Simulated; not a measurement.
## Molecular dynamics of C$_{4}$H$_{5}$ClO (part 1 of 3)

System: C$_{4}$H$_{5}$ClO, SMILES C=C1OC1(C)Cl.
Method: RKS PBE0-D4/STO-3G.

It belongs to a series of runs on one base structure; here: dynamics from the start. Figures and captions count atoms from 1; the log counts them from 0 in places.

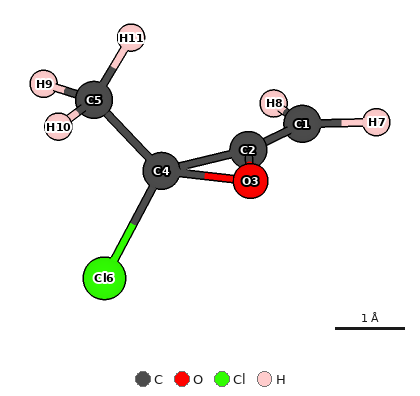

*The structure as given in the input (ball-and-stick view, seen at a tilt; atoms are numbered from 1 in the order of the input).*

Bond lengths as drawn: C–C 1.32 to 1.53 Å, C–Cl 1.83 Å, C–H 1.09 to 1.10 Å and C–O 1.42 to 1.48 Å.

Input file
```yaml
crystal:
  periodic: [false, false, false]
  atoms:
    - { symbol: C, position_ang: [-0.117638, -1.959467, 0.921905] }
    - { symbol: C, position_ang: [0.269978, -0.724756, 0.646636] }
    - { symbol: O, position_ang: [1.423579, 0.104578, 0.622172] }
    - { symbol: C, position_ang: [0.114158, 0.677295, 0.229889] }
    - { symbol: C, position_ang: [-0.074951, 1.152453, -1.216783] }
    - { symbol: Cl, position_ang: [-0.605056, 1.861241, 1.43236] }
    - { symbol: H, position_ang: [0.591109, -2.71731, 1.264328] }
    - { symbol: H, position_ang: [-1.166166, -2.246299, 0.816665] }
    - { symbol: H, position_ang: [-1.147705, 1.217114, -1.443898] }
    - { symbol: H, position_ang: [0.379819, 2.143077, -1.351928] }
    - { symbol: H, position_ang: [0.398473, 0.434974, -1.900747] }
basis:
  gaussian: { orbitals: STO-3G }
hamiltonian:
  xc: pbe0
  dispersion: d4
md:
  timestep: 0.5
  n_steps: 266
  ensemble: nvt_nose_hoover
  temperature: 1000.0
  initial_velocities: maxwell_boltzmann
  seed: 720941
  nose_hoover: { tau: 100.0, chain_length: 3 }
scf:
  lower_state_search: "off"
```

Run on 1 thread of Arm Neoverse V1, 24 GiB of memory available, shared host.

Launch command:
```bash
dft run input.yaml --threads 1 --pin off --max-ram 2048MiB --backend cpu --events-out ev --progress --plain --runs-dir out
```

Output
```
Engine: dft, aarch64-unknown-linux-gnu
Functional definition: PBE0
  parameter a = 0.25
  parameter kappa = 0.804
  parameter beta = 0.06672455060314922
  exchange = (1 - a)*pbe_x(kappa = kappa, mu = beta*pi^2/3) + a*exact_x
  correlation = pbe_c(beta = beta)
these checks for a lower state are left out or cut short: stability, starts, cluster_reference, orbital_swaps, neighbouring_geometries, increment
575 factors; integrals over basis functions are off by at most 9.8e-6 eV
mean field evaluation 1: about -18568.9644 eV, gradient 2.8e1 eV
mean field evaluation 2: about -18566.5563 eV, gradient 4.2e1 eV
mean field evaluation 4: about -18571.4639 eV, gradient 1.5e0 eV
mean field evaluation 8: about -18571.3931 eV, gradient 7.8e-2 eV
mean field -18571.39306987 eV, -682.4861071754 hartree, gradient 4.9e-6 eV, S^2 0.000000; 0 other end points of the search recorded, 0 dependent functions left out
the calculation of the forces begins
reference -18571.39308864 eV, -682.4861078652 hartree; 27, 27 occupied and 12, 12 virtual orbitals, 575 factors
md step     0: t =     0.00 fs  T =  1000.0 K  F+E_penalty+E_count = -18571.59960475 eV  E_kin = 1.163340 eV  conserved = -18570.43626476 eV  (13 SCF iters)
these checks for a lower state are left out or cut short: stability, starts, cluster_reference, orbital_swaps, neighbouring_geometries, increment
575 factors; integrals over basis functions are off by at most 9.8e-6 eV
mean field evaluation 16: about -18571.4209 eV, gradient 1.1e0 eV
mean field -18571.35109670 eV, -682.4845646900 hartree, gradient 3.1e-6 eV, S^2 0.000000; 0 other end points of the search recorded, 0 dependent functions left out
the calculation of the forces begins
reference -18571.35111544 eV, -682.4845653783 hartree; 27, 27 occupied and 12, 12 virtual orbitals, 575 factors
md step     1: t =     0.50 fs  T =   964.8 K  F+E_penalty+E_count = -18571.55777983 eV  E_kin = 1.122397 eV  conserved = -18570.43538275 eV  (21 SCF iters, 3 dispersion substeps)
[... from here on the SCF iterations and repeated set-up lines of each step are left out, up to the last step ...]
md step     2: t =     1.00 fs  T =   871.1 K  F+E_penalty+E_count = -18571.44627062 eV  E_kin = 1.013340 eV  conserved = -18570.43293286 eV  (22 SCF iters, 3 dispersion substeps)
md step     3: t =     1.50 fs  T =   750.3 K  F+E_penalty+E_count = -18571.30284783 eV  E_kin = 0.872872 eV  conserved = -18570.42998687 eV  (22 SCF iters, 3 dispersion substeps)
md step     4: t =     2.00 fs  T =   640.2 K  F+E_penalty+E_count = -18571.17267337 eV  E_kin = 0.744760 eV  conserved = -18570.42794093 eV  (22 SCF iters, 3 dispersion substeps)
md step     5: t =     2.50 fs  T =   567.2 K  F+E_penalty+E_count = -18571.08737450 eV  E_kin = 0.659806 eV  conserved = -18570.42762376 eV  (22 SCF iters, 3 dispersion substeps)
md step     6: t =     3.00 fs  T =   536.3 K  F+E_penalty+E_count = -18571.05256539 eV  E_kin = 0.623912 eV  conserved = -18570.42874733 eV  (22 SCF iters, 3 dispersion substeps)
md step     7: t =     3.50 fs  T =   534.2 K  F+E_penalty+E_count = -18571.05160483 eV  E_kin = 0.621428 eV  conserved = -18570.43032259 eV  (21 SCF iters, 3 dispersion substeps)
md step     8: t =     4.00 fs  T =   540.4 K  F+E_penalty+E_count = -18571.05999221 eV  E_kin = 0.628692 eV  conserved = -18570.43151338 eV  (21 SCF iters, 3 dispersion substeps)
md step     9: t =     4.50 fs  T =   538.6 K  F+E_penalty+E_count = -18571.05830257 eV  E_kin = 0.626553 eV  conserved = -18570.43204371 eV  (21 SCF iters, 3 dispersion substeps)
md step    10: t =     5.00 fs  T =   520.7 K  F+E_penalty+E_count = -18571.03731541 eV  E_kin = 0.605701 eV  conserved = -18570.43200327 eV  (21 SCF iters, 3 dispersion substeps)
md step    11: t =     5.50 fs  T =   487.0 K  F+E_penalty+E_count = -18570.99749196 eV  E_kin = 0.566492 eV  conserved = -18570.43149211 eV  (22 SCF iters, 3 dispersion substeps)
md step    12: t =     6.00 fs  T =   445.1 K  F+E_penalty+E_count = -18570.94765501 eV  E_kin = 0.517758 eV  conserved = -18570.43049921 eV  (22 SCF iters, 3 dispersion substeps)
md step    13: t =     6.50 fs  T =   409.4 K  F+E_penalty+E_count = -18570.90461619 eV  E_kin = 0.476215 eV  conserved = -18570.42911778 eV  (21 SCF iters, 3 dispersion substeps)
md step    14: t =     7.00 fs  T =   398.6 K  F+E_penalty+E_count = -18570.89074280 eV  E_kin = 0.463701 eV  conserved = -18570.42788044 eV  (21 SCF iters, 3 dispersion substeps)
md step    15: t =     7.50 fs  T =   428.4 K  F+E_penalty+E_count = -18570.92511759 eV  E_kin = 0.498394 eV  conserved = -18570.42770210 eV  (22 SCF iters, 3 dispersion substeps)
md step    16: t =     8.00 fs  T =   500.2 K  F+E_penalty+E_count = -18571.00986506 eV  E_kin = 0.581857 eV  conserved = -18570.42915901 eV  (22 SCF iters, 3 dispersion substeps)
md step    17: t =     8.50 fs  T =   594.6 K  F+E_penalty+E_count = -18571.12214984 eV  E_kin = 0.691741 eV  conserved = -18570.43177911 eV  (22 SCF iters, 3 dispersion substeps)
md step    18: t =     9.00 fs  T =   678.2 K  F+E_penalty+E_count = -18571.22156440 eV  E_kin = 0.788937 eV  conserved = -18570.43426684 eV  (22 SCF iters, 3 dispersion substeps)
md step    19: t =     9.50 fs  T =   718.8 K  F+E_penalty+E_count = -18571.26963244 eV  E_kin = 0.836181 eV  conserved = -18570.43540009 eV  (22 SCF iters, 3 dispersion substeps)
md step    20: t =    10.00 fs  T =   701.6 K  F+E_penalty+E_count = -18571.24854283 eV  E_kin = 0.816145 eV  conserved = -18570.43467324 eV  (21 SCF iters, 3 dispersion substeps)
md step    21: t =    10.50 fs  T =   635.5 K  F+E_penalty+E_count = -18571.16910949 eV  E_kin = 0.739253 eV  conserved = -18570.43245071 eV  (21 SCF iters, 3 dispersion substeps)
md step    22: t =    11.00 fs  T =   548.6 K  F+E_penalty+E_count = -18571.06514988 eV  E_kin = 0.638221 eV  conserved = -18570.42981861 eV  (21 SCF iters, 3 dispersion substeps)
md step    23: t =    11.50 fs  T =   474.4 K  F+E_penalty+E_count = -18570.97683456 eV  E_kin = 0.551922 eV  conserved = -18570.42807117 eV  (22 SCF iters, 3 dispersion substeps)
md step    24: t =    12.00 fs  T =   435.5 K  F+E_penalty+E_count = -18570.93115904 eV  E_kin = 0.506656 eV  conserved = -18570.42791446 eV  (22 SCF iters, 3 dispersion substeps)
md step    25: t =    12.50 fs  T =   434.8 K  F+E_penalty+E_count = -18570.93116336 eV  E_kin = 0.505779 eV  conserved = -18570.42905163 eV  (22 SCF iters, 3 dispersion substeps)
md step    26: t =    13.00 fs  T =   458.3 K  F+E_penalty+E_count = -18570.95982509 eV  E_kin = 0.533175 eV  conserved = -18570.43059590 eV  (22 SCF iters, 3 dispersion substeps)
md step    27: t =    13.50 fs  T =   486.0 K  F+E_penalty+E_count = -18570.99299441 eV  E_kin = 0.565441 eV  conserved = -18570.43180741 eV  (22 SCF iters, 3 dispersion substeps)
md step    28: t =    14.00 fs  T =   501.2 K  F+E_penalty+E_count = -18571.01089518 eV  E_kin = 0.583068 eV  conserved = -18570.43241963 eV  (21 SCF iters, 3 dispersion substeps)
md step    29: t =    14.50 fs  T =   494.7 K  F+E_penalty+E_count = -18571.00301997 eV  E_kin = 0.575498 eV  conserved = -18570.43247012 eV  (21 SCF iters, 3 dispersion substeps)
md step    30: t =    15.00 fs  T =   465.6 K  F+E_penalty+E_count = -18570.96831828 eV  E_kin = 0.541616 eV  conserved = -18570.43200711 eV  (22 SCF iters, 3 dispersion substeps)
md step    31: t =    15.50 fs  T =   420.6 K  F+E_penalty+E_count = -18570.91468654 eV  E_kin = 0.489342 eV  conserved = -18570.43099295 eV  (22 SCF iters, 3 dispersion substeps)
md step    32: t =    16.00 fs  T =   374.4 K  F+E_penalty+E_count = -18570.85910891 eV  E_kin = 0.435580 eV  conserved = -18570.42950000 eV  (22 SCF iters, 3 dispersion substeps)
md step    33: t =    16.50 fs  T =   347.2 K  F+E_penalty+E_count = -18570.82564682 eV  E_kin = 0.403888 eV  conserved = -18570.42803489 eV  (22 SCF iters, 3 dispersion substeps)
md step    34: t =    17.00 fs  T =   357.7 K  F+E_penalty+E_count = -18570.83702218 eV  E_kin = 0.416086 eV  conserved = -18570.42752425 eV  (22 SCF iters, 3 dispersion substeps)
md step    35: t =    17.50 fs  T =   411.7 K  F+E_penalty+E_count = -18570.90068132 eV  E_kin = 0.478969 eV  conserved = -18570.42865653 eV  (22 SCF iters, 3 dispersion substeps)
md step    36: t =    18.00 fs  T =   494.5 K  F+E_penalty+E_count = -18570.99906234 eV  E_kin = 0.575325 eV  conserved = -18570.43111573 eV  (22 SCF iters, 3 dispersion substeps)
md step    37: t =    18.50 fs  T =   575.0 K  F+E_penalty+E_count = -18571.09467251 eV  E_kin = 0.668924 eV  conserved = -18570.43365534 eV  (22 SCF iters, 3 dispersion substeps)
md step    38: t =    19.00 fs  T =   621.0 K  F+E_penalty+E_count = -18571.14885648 eV  E_kin = 0.722432 eV  conserved = -18570.43493862 eV  (22 SCF iters, 3 dispersion substeps)
md step    39: t =    19.50 fs  T =   616.3 K  F+E_penalty+E_count = -18571.14213717 eV  E_kin = 0.716992 eV  conserved = -18570.43430099 eV  (22 SCF iters, 3 dispersion substeps)
md step    40: t =    20.00 fs  T =   569.1 K  F+E_penalty+E_count = -18571.08438650 eV  E_kin = 0.662091 eV  conserved = -18570.43207981 eV  (22 SCF iters, 3 dispersion substeps)
md step    41: t =    20.50 fs  T =   507.4 K  F+E_penalty+E_count = -18571.00948339 eV  E_kin = 0.590334 eV  conserved = -18570.42951906 eV  (22 SCF iters, 3 dispersion substeps)
md step    42: t =    21.00 fs  T =   463.5 K  F+E_penalty+E_count = -18570.95632674 eV  E_kin = 0.539155 eV  conserved = -18570.42808388 eV  (22 SCF iters, 3 dispersion substeps)
md step    43: t =    21.50 fs  T =   455.5 K  F+E_penalty+E_count = -18570.94690970 eV  E_kin = 0.529928 eV  conserved = -18570.42842135 eV  (22 SCF iters, 3 dispersion substeps)
md step    44: t =    22.00 fs  T =   480.0 K  F+E_penalty+E_count = -18570.97643878 eV  E_kin = 0.558461 eV  conserved = -18570.42997089 eV  (22 SCF iters, 3 dispersion substeps)
md step    45: t =    22.50 fs  T =   517.5 K  F+E_penalty+E_count = -18571.02106929 eV  E_kin = 0.602022 eV  conserved = -18570.43164477 eV  (22 SCF iters, 3 dispersion substeps)
md step    46: t =    23.00 fs  T =   545.4 K  F+E_penalty+E_count = -18571.05396030 eV  E_kin = 0.634514 eV  conserved = -18570.43270459 eV  (22 SCF iters, 3 dispersion substeps)
md step    47: t =    23.50 fs  T =   548.4 K  F+E_penalty+E_count = -18571.05702039 eV  E_kin = 0.637967 eV  conserved = -18570.43300625 eV  (22 SCF iters, 3 dispersion substeps)
md step    48: t =    24.00 fs  T =   520.9 K  F+E_penalty+E_count = -18571.02408297 eV  E_kin = 0.606012 eV  conserved = -18570.43271764 eV  (21 SCF iters, 3 dispersion substeps)
md step    49: t =    24.50 fs  T =   466.2 K  F+E_penalty+E_count = -18570.95903850 eV  E_kin = 0.542349 eV  conserved = -18570.43199150 eV  (22 SCF iters, 3 dispersion substeps)
md step    50: t =    25.00 fs  T =   394.3 K  F+E_penalty+E_count = -18570.87365773 eV  E_kin = 0.458692 eV  conserved = -18570.43085315 eV  (22 SCF iters, 3 dispersion substeps)
md step    51: t =    25.50 fs  T =   321.3 K  F+E_penalty+E_count = -18570.78677076 eV  E_kin = 0.373800 eV  conserved = -18570.42935796 eV  (22 SCF iters, 3 dispersion substeps)
md step    52: t =    26.00 fs  T =   267.8 K  F+E_penalty+E_count = -18570.72259177 eV  E_kin = 0.311524 eV  conserved = -18570.42787764 eV  (22 SCF iters, 3 dispersion substeps)
md step    53: t =    26.50 fs  T =   253.0 K  F+E_penalty+E_count = -18570.70434016 eV  E_kin = 0.294370 eV  conserved = -18570.42716626 eV  (22 SCF iters, 3 dispersion substeps)
md step    54: t =    27.00 fs  T =   285.7 K  F+E_penalty+E_count = -18570.74272071 eV  E_kin = 0.332422 eV  conserved = -18570.42790654 eV  (22 SCF iters, 3 dispersion substeps)
md step    55: t =    27.50 fs  T =   356.1 K  F+E_penalty+E_count = -18570.82612101 eV  E_kin = 0.414209 eV  conserved = -18570.43002387 eV  (22 SCF iters, 3 dispersion substeps)
md step    56: t =    28.00 fs  T =   437.0 K  F+E_penalty+E_count = -18570.92220766 eV  E_kin = 0.508425 eV  conserved = -18570.43253332 eV  (22 SCF iters, 3 dispersion substeps)
md step    57: t =    28.50 fs  T =   497.1 K  F+E_penalty+E_count = -18570.99294016 eV  E_kin = 0.578336 eV  conserved = -18570.43412299 eV  (22 SCF iters, 3 dispersion substeps)
md step    58: t =    29.00 fs  T =   516.6 K  F+E_penalty+E_count = -18571.01451873 eV  E_kin = 0.600979 eV  conserved = -18570.43390829 eV  (22 SCF iters, 3 dispersion substeps)
md step    59: t =    29.50 fs  T =   498.6 K  F+E_penalty+E_count = -18570.99074183 eV  E_kin = 0.580022 eV  conserved = -18570.43195476 eV  (22 SCF iters, 3 dispersion substeps)
md step    60: t =    30.00 fs  T =   467.8 K  F+E_penalty+E_count = -18570.95158813 eV  E_kin = 0.544238 eV  conserved = -18570.42942461 eV  (22 SCF iters, 3 dispersion substeps)
md step    61: t =    30.50 fs  T =   455.9 K  F+E_penalty+E_count = -18570.93540948 eV  E_kin = 0.530336 eV  conserved = -18570.42796566 eV  (22 SCF iters, 3 dispersion substeps)
md step    62: t =    31.00 fs  T =   481.1 K  F+E_penalty+E_count = -18570.96444310 eV  E_kin = 0.559730 eV  conserved = -18570.42845038 eV  (22 SCF iters, 3 dispersion substeps)
md step    63: t =    31.50 fs  T =   538.2 K  F+E_penalty+E_count = -18571.03176068 eV  E_kin = 0.626116 eV  conserved = -18570.43031915 eV  (21 SCF iters, 3 dispersion substeps)
md step    64: t =    32.00 fs  T =   603.7 K  F+E_penalty+E_count = -18571.10887405 eV  E_kin = 0.702302 eV  conserved = -18570.43231140 eV  (22 SCF iters, 3 dispersion substeps)
md step    65: t =    32.50 fs  T =   651.2 K  F+E_penalty+E_count = -18571.16417970 eV  E_kin = 0.757556 eV  conserved = -18570.43355060 eV  (21 SCF iters, 3 dispersion substeps)
md step    66: t =    33.00 fs  T =   662.9 K  F+E_penalty+E_count = -18571.17682442 eV  E_kin = 0.771161 eV  conserved = -18570.43384881 eV  (22 SCF iters, 3 dispersion substeps)
md step    67: t =    33.50 fs  T =   633.3 K  F+E_penalty+E_count = -18571.14069881 eV  E_kin = 0.736765 eV  conserved = -18570.43337433 eV  (20 SCF iters, 3 dispersion substeps)
md step    68: t =    34.00 fs  T =   568.1 K  F+E_penalty+E_count = -18571.06260980 eV  E_kin = 0.660918 eV  conserved = -18570.43231078 eV  (22 SCF iters, 3 dispersion substeps)
md step    69: t =    34.50 fs  T =   481.7 K  F+E_penalty+E_count = -18570.95953464 eV  E_kin = 0.560416 eV  conserved = -18570.43078103 eV  (22 SCF iters, 3 dispersion substeps)
md step    70: t =    35.00 fs  T =   395.2 K  F+E_penalty+E_count = -18570.85620248 eV  E_kin = 0.459744 eV  conserved = -18570.42900755 eV  (22 SCF iters, 3 dispersion substeps)
md step    71: t =    35.50 fs  T =   332.4 K  F+E_penalty+E_count = -18570.78092305 eV  E_kin = 0.386727 eV  conserved = -18570.42749466 eV  (21 SCF iters, 3 dispersion substeps)
md step    72: t =    36.00 fs  T =   313.2 K  F+E_penalty+E_count = -18570.75733408 eV  E_kin = 0.364349 eV  conserved = -18570.42696144 eV  (22 SCF iters, 3 dispersion substeps)
md step    73: t =    36.50 fs  T =   344.1 K  F+E_penalty+E_count = -18570.79347369 eV  E_kin = 0.400252 eV  conserved = -18570.42790251 eV  (22 SCF iters, 3 dispersion substeps)
md step    74: t =    37.00 fs  T =   412.7 K  F+E_penalty+E_count = -18570.87470256 eV  E_kin = 0.480099 eV  conserved = -18570.43011188 eV  (22 SCF iters, 3 dispersion substeps)
md step    75: t =    37.50 fs  T =   490.9 K  F+E_penalty+E_count = -18570.96723728 eV  E_kin = 0.571088 eV  conserved = -18570.43266208 eV  (22 SCF iters, 3 dispersion substeps)
md step    76: t =    38.00 fs  T =   546.6 K  F+E_penalty+E_count = -18571.03251976 eV  E_kin = 0.635854 eV  conserved = -18570.43434771 eV  (22 SCF iters, 3 dispersion substeps)
md step    77: t =    38.50 fs  T =   559.2 K  F+E_penalty+E_count = -18571.04579222 eV  E_kin = 0.650499 eV  conserved = -18570.43423879 eV  (22 SCF iters, 3 dispersion substeps)
md step    78: t =    39.00 fs  T =   531.2 K  F+E_penalty+E_count = -18571.01002779 eV  E_kin = 0.617996 eV  conserved = -18570.43223904 eV  (22 SCF iters, 3 dispersion substeps)
md step    79: t =    39.50 fs  T =   488.7 K  F+E_penalty+E_count = -18570.95657988 eV  E_kin = 0.568512 eV  conserved = -18570.42947070 eV  (22 SCF iters, 3 dispersion substeps)
md step    80: t =    40.00 fs  T =   466.2 K  F+E_penalty+E_count = -18570.92762281 eV  E_kin = 0.542349 eV  conserved = -18570.42781086 eV  (21 SCF iters, 3 dispersion substeps)
md step    81: t =    40.50 fs  T =   484.5 K  F+E_penalty+E_count = -18570.94834404 eV  E_kin = 0.563658 eV  conserved = -18570.42836964 eV  (22 SCF iters, 3 dispersion substeps)
md step    82: t =    41.00 fs  T =   537.3 K  F+E_penalty+E_count = -18571.01062027 eV  E_kin = 0.625057 eV  conserved = -18570.43049602 eV  (22 SCF iters, 3 dispersion substeps)
md step    83: t =    41.50 fs  T =   597.9 K  F+E_penalty+E_count = -18571.08187820 eV  E_kin = 0.695581 eV  conserved = -18570.43263457 eV  (21 SCF iters, 3 dispersion substeps)
md step    84: t =    42.00 fs  T =   637.7 K  F+E_penalty+E_count = -18571.12774617 eV  E_kin = 0.741872 eV  conserved = -18570.43375743 eV  (22 SCF iters, 3 dispersion substeps)
md step    85: t =    42.50 fs  T =   639.6 K  F+E_penalty+E_count = -18571.12832890 eV  E_kin = 0.744081 eV  conserved = -18570.43374489 eV  (22 SCF iters, 3 dispersion substeps)
md step    86: t =    43.00 fs  T =   601.4 K  F+E_penalty+E_count = -18571.08146329 eV  E_kin = 0.699631 eV  conserved = -18570.43291197 eV  (22 SCF iters, 3 dispersion substeps)
md step    87: t =    43.50 fs  T =   532.7 K  F+E_penalty+E_count = -18570.99878094 eV  E_kin = 0.619753 eV  conserved = -18570.43156975 eV  (22 SCF iters, 3 dispersion substeps)
md step    88: t =    44.00 fs  T =   451.2 K  F+E_penalty+E_count = -18570.90096627 eV  E_kin = 0.524856 eV  conserved = -18570.42993526 eV  (21 SCF iters, 3 dispersion substeps)
md step    89: t =    44.50 fs  T =   378.7 K  F+E_penalty+E_count = -18570.81386123 eV  E_kin = 0.440509 eV  conserved = -18570.42827465 eV  (22 SCF iters, 3 dispersion substeps)
md step    90: t =    45.00 fs  T =   337.4 K  F+E_penalty+E_count = -18570.76365769 eV  E_kin = 0.392497 eV  conserved = -18570.42704364 eV  (22 SCF iters, 3 dispersion substeps)
md step    91: t =    45.50 fs  T =   343.3 K  F+E_penalty+E_count = -18570.76942951 eV  E_kin = 0.399426 eV  conserved = -18570.42681355 eV  (21 SCF iters, 3 dispersion substeps)
md step    92: t =    46.00 fs  T =   399.1 K  F+E_penalty+E_count = -18570.83439769 eV  E_kin = 0.464306 eV  conserved = -18570.42792986 eV  (21 SCF iters, 3 dispersion substeps)
md step    93: t =    46.50 fs  T =   489.8 K  F+E_penalty+E_count = -18570.94095716 eV  E_kin = 0.569858 eV  conserved = -18570.43018473 eV  (21 SCF iters, 3 dispersion substeps)
md step    94: t =    47.00 fs  T =   586.2 K  F+E_penalty+E_count = -18571.05418929 eV  E_kin = 0.681988 eV  conserved = -18570.43281498 eV  (21 SCF iters, 3 dispersion substeps)
md step    95: t =    47.50 fs  T =   654.6 K  F+E_penalty+E_count = -18571.13388596 eV  E_kin = 0.761491 eV  conserved = -18570.43478715 eV  (21 SCF iters, 3 dispersion substeps)
md step    96: t =    48.00 fs  T =   670.4 K  F+E_penalty+E_count = -18571.15078726 eV  E_kin = 0.779960 eV  conserved = -18570.43513489 eV  (21 SCF iters, 3 dispersion substeps)
```

The PBE0-D4/STO-3G dynamics run behind this (11 atoms in its input) took 8.6 min of wall time on one thread of Arm Neoverse V1. The machine was shared with other jobs. The program was a development build.
